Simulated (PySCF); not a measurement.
**C2H8N2Si: core binding energies at several levels of theory**

Aim: compute the core binding energies of C2H8N2Si (`C=C[SiH](N)N`) at several levels, and see how far they spread and what each costs.

Programs: PySCF 2.14.0, with density-fitted response routines of our own. Each step states its level of theory. These are calculated values for one molecule in the gas phase, unless marked as measured. Atoms are numbered from 0 throughout.

## Step 1: The molecule as given

13 atoms, charge 0, multiplicity 1; geometry from: GFN2-xTB. The atoms were then displaced at random by about 0.01 Å, so the start is not that level's minimum.

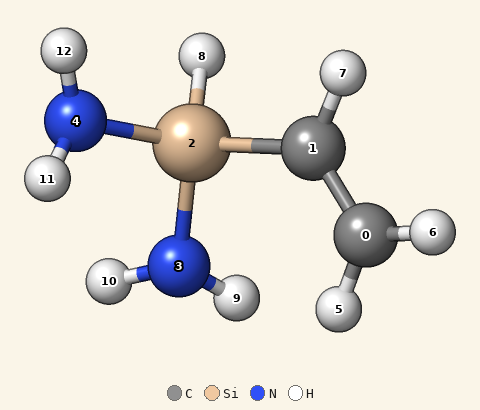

The starting geometry (carbon grey, silicon light orange, nitrogen blue, hydrogen white), atoms numbered.

## Step 2: Optimising the geometry at PBE0-D3(BJ)/def2-SVP

What the job is given:

```
{"job": {"xc": "PBE0", "basis": "def2-SVP", "d3": "d3bj", "grid": 1, "shake": 0.01, "kind": "geom"}, "charge": 0, "multiplicity": 1}
C      1.964610    -0.858200     0.252360
C      1.295580     0.109090    -0.418350
Si    -0.595210     0.319190    -0.515640
N     -1.231330    -1.107280     0.163630
N     -1.272050     1.574820     0.443840
H      1.407610    -1.589410     0.791640
H      3.032150    -0.897860     0.283620
H      1.908650     0.858580    -0.950050
H     -0.946940     0.680900    -1.867880
H     -0.991790    -1.995270    -0.219000
H     -2.267210    -1.108560     0.339060
H     -1.254560     1.456330     1.461100
H     -1.043690     2.540770     0.225360
```

Command:

```sh
$ OMP_NUM_THREADS=1 python probes_run.py task.json out
```

One launch serves the whole session: the jobs run in the order shown.

The log of the run:

```text
step   0  E = -479.47818474  max force = 0.043803
step   1  E = -479.48219881  max force = 0.006918
step   2  E = -479.48376566  max force = 0.005375
step   3  E = -479.48455834  max force = 0.002798
step   4  E = -479.48477624  max force = 0.001578
step   5  E = -479.48499695  max force = 0.001686
step   6  E = -479.48517017  max force = 0.001752
step   7  E = -479.48523713  max force = 0.001320
step   8  E = -479.48525441  max force = 0.000889
step   9  E = -479.48526989  max force = 0.000605
step  10  E = -479.48527864  max force = 0.000296
optimisation converged
```

It took 40 s on 1 thread of Arm Neoverse V2, shared host; peak memory 0.48 GiB.

Step by step:

```csv
step,energy from step 0 (eV),largest force component (eV/Å)
0,0.0000,2.2524
1,-0.1092,0.3557
2,-0.1519,0.2764
3,-0.1734,0.1439
4,-0.1794,0.0811
5,-0.1854,0.0867
6,-0.1901,0.0901
7,-0.1919,0.0679
8,-0.1924,0.0457
9,-0.1928,0.0311
10,-0.1930,0.0152
```

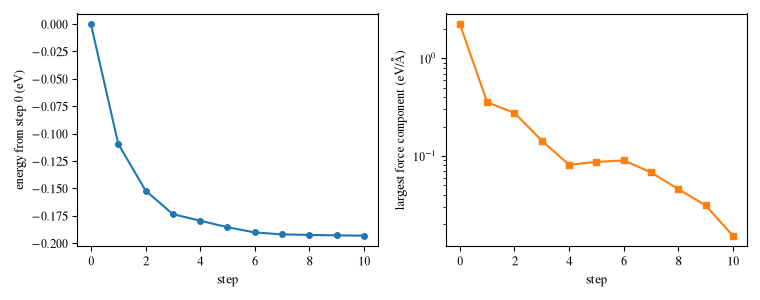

Energy and largest force along the relaxation.

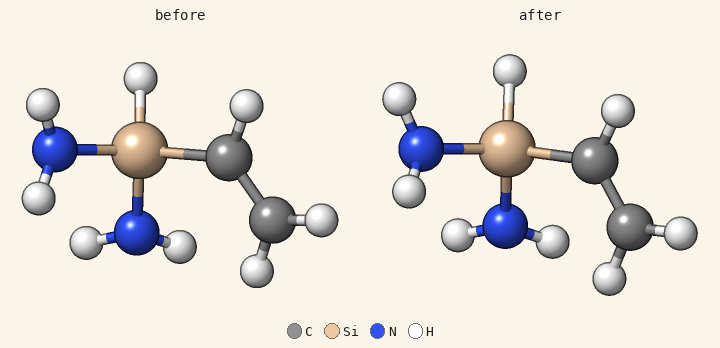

The geometry before (left) and after (right).

Close pairs (by a distance rule), those that changed most:

```csv
bond,before (Å),after (Å),change (Å)
Si2–H8,1.443,1.501,+0.058
N3–H10,1.051,1.014,-0.037
C0–H5,1.066,1.096,+0.031
C1–Si2,1.905,1.876,-0.029
C0–H6,1.069,1.096,+0.028
Si2–N3,1.703,1.729,+0.026
N3–H9,0.996,1.013,+0.017
C0–C1,1.354,1.339,-0.015
```

The next job starts from the end point, and lists it.

```csv
at the end point,value
point group (found at 0.08 Å tolerance),C1
"rotational constants (GHz, main isotopes)","5.676, 2.893, 2.288"
dipole moment (D),0.52
```

## Step 3: Core-electron binding energies: SCAN, X2C

What the job is given:

```
{"job": {"kind": "xps"}, "charge": 0, "multiplicity": 1}
C      1.864080    -0.859827     0.417854
C      1.316423     0.082479    -0.359699
Si    -0.533889     0.344891    -0.518147
N     -1.255150    -1.140952    -0.005937
N     -1.234946     1.590605     0.456978
H      1.239402    -1.549145     0.998065
H      2.948665    -0.986389     0.516708
H      1.992799     0.750306    -0.911867
H     -0.808397     0.806796    -1.920054
H     -0.902284    -2.027630    -0.346173
H     -2.259610    -1.169062     0.127976
H     -1.048370     1.613687     1.453602
H     -1.314336     2.526796     0.078277
```

Level: delta-SCF UKS SCAN, pcX-2 on the ionised atom, pcseg-1 elsewhere, spin-free X2C.

The log of the run:

```text
ground state, core basis on atom 0 (C), 145 functions
  cycle   1  E = -480.44932035  |g| = 7.12e-01
  cycle   2  E = -480.29986642  |g| = 1.04e+00
  cycle   3  E = -480.56396547  |g| = 9.54e-02
  cycle   4  E = -480.56609612  |g| = 4.28e-02
  cycle   5  E = -480.56651344  |g| = 1.55e-02
  cycle   6  E = -480.56656419  |g| = 8.55e-03
  cycle   7  E = -480.56658606  |g| = 1.14e-03
  cycle   8  E = -480.56658530  |g| = 4.41e-04
  E(ground) = -480.60963983 Eh
hole in C 1s of atom 0
  cycle   1  E = -469.32084131  |g| = 1.50e+00
  cycle   2  E = -467.20543738  |g| = 2.21e+00
  cycle   3  E = -469.49469408  |g| = 8.79e-01
  cycle   4  E = -469.84147335  |g| = 3.57e-01
  cycle   5  E = -469.88738718  |g| = 1.80e-01
  cycle   6  E = -469.90103711  |g| = 5.42e-02
  cycle   7  E = -469.90295998  |g| = 1.11e-02
  cycle   8  E = -469.90302483  |g| = 7.87e-03
  cycle   9  E = -469.90307577  |g| = 2.47e-03
  cycle  10  E = -469.90308683  |g| = 1.58e-03
  cycle  11  E = -469.90309044  |g| = 1.12e-03
  cycle  12  E = -469.90309039  |g| = 4.33e-04
  E(ion) = -469.94549174 Eh   <S^2> = 0.7965   hole on atom = 1.000   binding energy = 290.186 eV
ground state, core basis on atom 1 (C), 145 functions
  cycle   1  E = -480.56736236  |g| = 6.23e-02
  cycle   2  E = -480.56649187  |g| = 6.41e-02
  cycle   3  E = -480.56718550  |g| = 3.86e-02
  cycle   4  E = -480.56760429  |g| = 3.62e-03
  cycle   5  E = -480.56760723  |g| = 8.70e-04
  cycle   6  E = -480.56760810  |g| = 3.47e-04
  E(ground) = -480.61075082 Eh
hole in C 1s of atom 1
  cycle   1  E = -469.33782001  |g| = 1.51e+00
  cycle   2  E = -467.16135963  |g| = 2.23e+00
  cycle   3  E = -469.53451954  |g| = 8.38e-01
  cycle   4  E = -469.85807081  |g| = 3.63e-01
  cycle   5  E = -469.90659568  |g| = 1.63e-01
  cycle   6  E = -469.91715007  |g| = 6.44e-02
  cycle   7  E = -469.91958817  |g| = 1.72e-02
  cycle   8  E = -469.91974925  |g| = 1.11e-02
  cycle   9  E = -469.91984626  |g| = 5.20e-03
  cycle  10  E = -469.91990489  |g| = 3.36e-03
  cycle  11  E = -469.91993946  |g| = 2.31e-03
  cycle  12  E = -469.91995980  |g| = 1.26e-03
  cycle  13  E = -469.91996575  |g| = 6.15e-04
  cycle  14  E = -469.91996812  |g| = 1.95e-04
  E(ion) = -469.96211918 Eh   <S^2> = 0.8210   hole on atom = 1.000   binding energy = 289.764 eV
ground state, core basis on atom 2 (Si), 156 functions
  cycle   1  E = -480.66986759  |g| = 2.90e-01
  cycle   2  E = -480.66957641  |g| = 6.21e-02
  cycle   3  E = -480.66817000  |g| = 8.80e-02
  cycle   4  E = -480.67015202  |g| = 2.32e-02
  cycle   5  E = -480.67028748  |g| = 2.76e-03
  cycle   6  E = -480.67028812  |g| = 7.09e-04
  cycle   7  E = -480.67028926  |g| = 1.10e-04
  E(ground) = -480.67197264 Eh
hole in Si 1s of atom 2
  cycle   1  E = -411.74808733  |g| = 4.35e+00
  cycle   2  E = -411.71562420  |g| = 2.21e+00
  cycle   3  E = -412.23203612  |g| = 9.80e-01
  cycle   4  E = -412.67786867  |g| = 4.64e-01
  cycle   5  E = -412.77862547  |g| = 1.98e-01
  cycle   6  E = -412.80019709  |g| = 3.91e-02
  cycle   7  E = -412.80069834  |g| = 2.23e-02
  cycle   8  E = -412.80091285  |g| = 7.44e-03
  cycle   9  E = -412.80093690  |g| = 3.34e-03
  cycle  10  E = -412.80094325  |g| = 6.59e-04
  cycle  11  E = -412.80094288  |g| = 3.61e-04
  E(ion) = -412.81073611 Eh   <S^2> = 0.7520   hole on atom = 1.000   binding energy = 1846.598 eV
hole in Si 2p of atom 2
  cycle   1  E = -476.41184309  |g| = 1.24e+00
  cycle   2  E = -476.15750875  |g| = 1.22e+00
  cycle   3  E = -476.62705956  |g| = 4.32e-01
  cycle   4  E = -476.71594618  |g| = 1.86e-01
  cycle   5  E = -476.73262033  |g| = 6.48e-02
  cycle   6  E = -476.73480283  |g| = 2.11e-02
  cycle   7  E = -476.73501933  |g| = 6.24e-03
  cycle   8  E = -476.73503202  |g| = 3.33e-03
  cycle   9  E = -476.73503972  |g| = 7.88e-04
  cycle  10  E = -476.73503923  |g| = 3.18e-04
  E(ion) = -476.74810167 Eh   <S^2> = 0.7520   hole on atom = 1.003   binding energy = 106.774 eV
  2p3/2 = 106.581 eV   2p1/2 = 107.205 eV
ground state, core basis on atom 3 (N), 145 functions
  cycle   1  E = -480.58024134  |g| = 7.75e-02
  cycle   2  E = -480.58018241  |g| = 3.34e-02
  cycle   3  E = -480.58019113  |g| = 3.37e-02
  cycle   4  E = -480.58042932  |g| = 6.50e-03
  cycle   5  E = -480.58044220  |g| = 1.65e-03
  cycle   6  E = -480.58044103  |g| = 4.02e-04
  E(ground) = -480.62167624 Eh
hole in N 1s of atom 3
  cycle   1  E = -465.02252560  |g| = 1.86e+00
  cycle   2  E = -464.42948056  |g| = 2.02e+00
  cycle   3  E = -465.66435923  |g| = 3.91e-01
  cycle   4  E = -465.69399052  |g| = 2.31e-01
  cycle   5  E = -465.71871418  |g| = 6.10e-02
  cycle   6  E = -465.72014812  |g| = 2.68e-02
  cycle   7  E = -465.72053121  |g| = 9.03e-03
  cycle   8  E = -465.72056926  |g| = 4.15e-03
  cycle   9  E = -465.72057957  |g| = 9.17e-04
  cycle  10  E = -465.72057998  |g| = 3.14e-04
  E(ion) = -465.76166284 Eh   <S^2> = 0.7643   hole on atom = 1.000   binding energy = 404.362 eV
```

It took 26 s on 1 thread of Arm Neoverse V2, shared host; peak memory 0.57 GiB.

The holes in one table. −ε is the ground-state orbital energy:

```csv
hole,stands for,environment,ΔSCF (eV; 2p as the shell's mean),−ε (eV),⟨S²⟩
C1s on C0,C0,terminal =CH2 carbon,290.19,273.7,0.796
C1s on C1,C1,alkene CH,289.76,273.2,0.821
Si1s on Si2,Si2,"silicon bonded to C, 2 N, H",1846.60,1793.3,0.752
Si2p on Si2,Si2,"silicon bonded to C, 2 N, H",106.79,96.0,0.752
N1s on N3,"N3, N4","nitrogen bonded to Si, 2 H",404.36,385.2,0.764
```

Each hole run stands for the others of its class of like atoms.

With the spin-orbit splitting: Si2 2p3/2 106.58, 2p1/2 107.20 eV. The table gives each 2p level as the mean over the whole 2p shell (two parts 2p3/2, one part 2p1/2), which differs a little from the single hole in the log.

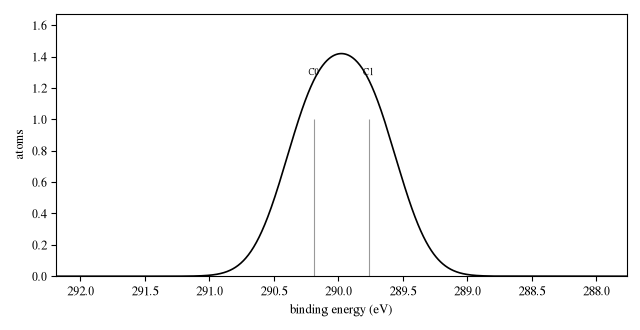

The C1s photoelectron lines, weighted by the number of atoms. Lines are broadened to a width of 0.60 eV (Gaussian).

## Step 4: Core holes by ΔSCF: B3LYP, X2C

The job, as its differences from that of step 3:

```diff
@@ -1,2 +1,2 @@
-{"job": {"kind": "xps"}, "charge": 0, "multiplicity": 1}
+{"job": {"kind": "xps", "xc": "B3LYP"}, "charge": 0, "multiplicity": 1}
 C      1.864080    -0.859827     0.417854
```

Level: delta-SCF UKS B3LYP, pcX-2 on the ionised atom, pcseg-1 elsewhere, spin-free X2C.

The log of the run:

```text
ground state, core basis on atom 0 (C), 145 functions
  cycle   1  E = -480.60986510  |g| = 6.17e-01
  cycle   2  E = -480.52913778  |g| = 8.54e-01
  cycle   3  E = -480.69560821  |g| = 6.62e-02
  cycle   4  E = -480.69652514  |g| = 2.98e-02
  cycle   5  E = -480.69675449  |g| = 3.54e-03
  cycle   6  E = -480.69675734  |g| = 1.65e-03
  cycle   7  E = -480.69675729  |g| = 5.60e-04
  cycle   8  E = -480.69675743  |g| = 9.99e-05
  E(ground) = -480.69685041 Eh
hole in C 1s of atom 0
  cycle   1  E = -469.45458144  |g| = 1.51e+00
  cycle   2  E = -467.63078659  |g| = 2.16e+00
  cycle   3  E = -469.68832608  |g| = 8.17e-01
  cycle   4  E = -469.98507355  |g| = 3.00e-01
  cycle   5  E = -470.02013676  |g| = 1.20e-01
  cycle   6  E = -470.02617059  |g| = 3.05e-02
  cycle   7  E = -470.02671968  |g| = 9.64e-03
  cycle   8  E = -470.02678181  |g| = 3.07e-03
  cycle   9  E = -470.02679339  |g| = 1.55e-03
  cycle  10  E = -470.02679816  |g| = 9.18e-04
  cycle  11  E = -470.02680006  |g| = 6.75e-04
  cycle  12  E = -470.02680076  |g| = 1.28e-04
  E(ion) = -470.02683960 Eh   <S^2> = 0.7731   hole on atom = 1.000   binding energy = 290.346 eV
ground state, core basis on atom 1 (C), 145 functions
  cycle   1  E = -480.69736880  |g| = 4.26e-02
  cycle   2  E = -480.69724843  |g| = 2.66e-02
  cycle   3  E = -480.69727057  |g| = 2.49e-02
  cycle   4  E = -480.69742766  |g| = 2.54e-03
  cycle   5  E = -480.69743020  |g| = 2.05e-04
  E(ground) = -480.69755120 Eh
hole in C 1s of atom 1
  cycle   1  E = -469.47238896  |g| = 1.52e+00
  cycle   2  E = -467.55774631  |g| = 2.19e+00
  cycle   3  E = -469.74231489  |g| = 7.59e-01
  cycle   4  E = -470.00107476  |g| = 3.13e-01
  cycle   5  E = -470.03990152  |g| = 1.03e-01
  cycle   6  E = -470.04438497  |g| = 3.22e-02
  cycle   7  E = -470.04492263  |g| = 9.21e-03
  cycle   8  E = -470.04498440  |g| = 3.64e-03
  cycle   9  E = -470.04500327  |g| = 2.46e-03
  cycle  10  E = -470.04501685  |g| = 1.14e-03
  cycle  11  E = -470.04502114  |g| = 4.74e-04
  E(ion) = -470.04502538 Eh   <S^2> = 0.7750   hole on atom = 1.000   binding energy = 289.870 eV
ground state, core basis on atom 2 (Si), 156 functions
  cycle   1  E = -480.77243844  |g| = 1.68e-01
  cycle   2  E = -480.77258895  |g| = 4.56e-02
  cycle   3  E = -480.77272281  |g| = 2.43e-02
  cycle   4  E = -480.77282129  |g| = 5.97e-03
  cycle   5  E = -480.77282904  |g| = 1.33e-03
  cycle   6  E = -480.77282875  |g| = 2.94e-04
  E(ground) = -480.77304347 Eh
hole in Si 1s of atom 2
  cycle   1  E = -411.88944074  |g| = 4.39e+00
  cycle   2  E = -412.09446940  |g| = 2.08e+00
  cycle   3  E = -412.62891003  |g| = 7.84e-01
  cycle   4  E = -412.88775831  |g| = 3.67e-01
  cycle   5  E = -412.95002666  |g| = 1.32e-01
  cycle   6  E = -412.95883375  |g| = 2.15e-02
  cycle   7  E = -412.95901525  |g| = 9.77e-03
  cycle   8  E = -412.95906018  |g| = 2.04e-03
  cycle   9  E = -412.95906251  |g| = 5.25e-04
  cycle  10  E = -412.95906279  |g| = 1.17e-04
  E(ion) = -412.95923021 Eh   <S^2> = 0.7516   hole on atom = 1.000   binding energy = 1845.308 eV
hole in Si 2p of atom 2
  cycle   1  E = -476.52240394  |g| = 1.24e+00
  cycle   2  E = -476.42417241  |g| = 1.09e+00
  cycle   3  E = -476.79405115  |g| = 3.15e-01
  cycle   4  E = -476.83933439  |g| = 1.29e-01
  cycle   5  E = -476.84695325  |g| = 4.23e-02
  cycle   6  E = -476.84782215  |g| = 1.13e-02
  cycle   7  E = -476.84788682  |g| = 1.58e-03
  cycle   8  E = -476.84788713  |g| = 8.98e-04
  cycle   9  E = -476.84788730  |g| = 1.83e-04
  E(ion) = -476.84805193 Eh   <S^2> = 0.7519   hole on atom = 1.002   binding energy = 106.804 eV
  2p3/2 = 106.612 eV   2p1/2 = 107.232 eV
ground state, core basis on atom 3 (N), 145 functions
  cycle   1  E = -480.70934548  |g| = 5.49e-02
  cycle   2  E = -480.70933343  |g| = 2.23e-02
  cycle   3  E = -480.70934944  |g| = 2.16e-02
  cycle   4  E = -480.70944838  |g| = 3.12e-03
  cycle   5  E = -480.70945023  |g| = 3.36e-04
  E(ground) = -480.70947875 Eh
hole in N 1s of atom 3
  cycle   1  E = -465.16185474  |g| = 1.87e+00
  cycle   2  E = -464.74431819  |g| = 1.95e+00
  cycle   3  E = -465.82336884  |g| = 2.88e-01
  cycle   4  E = -465.84490643  |g| = 1.23e-01
  cycle   5  E = -465.85126676  |g| = 3.33e-02
  cycle   6  E = -465.85172096  |g| = 9.52e-03
  cycle   7  E = -465.85176805  |g| = 3.17e-03
  cycle   8  E = -465.85177205  |g| = 1.72e-03
  cycle   9  E = -465.85177337  |g| = 4.63e-04
  E(ion) = -465.85195750 Eh   <S^2> = 0.7583   hole on atom = 1.000   binding energy = 404.294 eV
```

It took 28 s on 1 thread of Arm Neoverse V2, shared host; peak memory 0.64 GiB.

Binding energies by hole, beside the orbital energy of the ground state; the difference holds orbital relaxation and, for a density functional, its self-interaction error:

```csv
hole,stands for,environment,ΔSCF (eV; 2p as the shell's mean),−ε (eV),⟨S²⟩
C1s on C0,C0,terminal =CH2 carbon,290.35,277.0,0.773
C1s on C1,C1,alkene CH,289.87,276.5,0.775
Si1s on Si2,Si2,"silicon bonded to C, 2 N, H",1845.31,1802.8,0.752
Si2p on Si2,Si2,"silicon bonded to C, 2 N, H",106.82,98.6,0.752
N1s on N3,"N3, N4","nitrogen bonded to Si, 2 H",404.29,388.9,0.758
```

Each hole run stands for the others of its class of like atoms.

With the spin-orbit splitting: Si2 2p3/2 106.61, 2p1/2 107.23 eV. The table gives each 2p level as the mean over the whole 2p shell (two parts 2p3/2, one part 2p1/2), which differs a little from the single hole in the log.

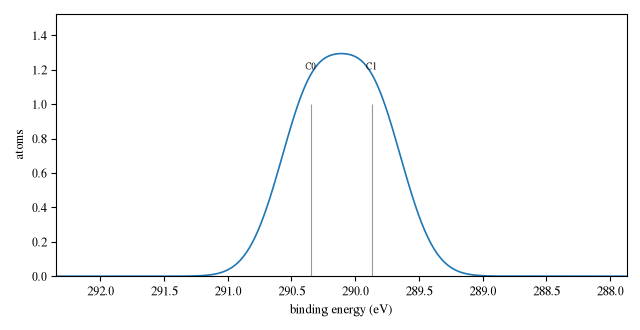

The C1s photoelectron lines, weighted by the number of atoms. Lines are broadened to a width of 0.60 eV (Gaussian).

[end of part 1 of 3]
